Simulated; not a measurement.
# HfS₂: electron bands

A single layer of HfS₂ with a hexagonal cell, 2.9 Å from its lowest to its highest nuclei, with a = 3.622 Å in the plane. The bands below were calculated with the PBE functional (a plane-wave cutoff of 420 eV and 6 × 6 × 1 k-points). Dots are the computed points. Zero is the top of the valence band.

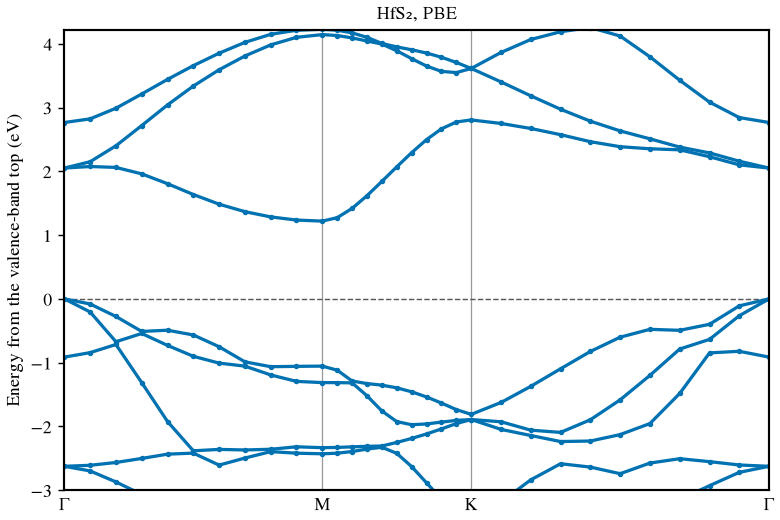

## Exercises

1. Where on the path does the valence band peak?
2. Where does the lowest empty state lie?
3. Is the gap on this path direct, and how large is it?

## Answers

1. At Γ.
2. At M.
3. Indirect, 1.22 eV; the smallest vertical gap is 2.05 eV.

PBE as a rule gives too small a gap, so the measured one is probably larger. Spin–orbit coupling is left out.

Measured cost: 2.8 s on 4 threads of Arm Neoverse V1, shared host (SCF and bands, PBE, HfS2, 3 atoms, k-mesh 6×6×1, cutoff 420 eV).
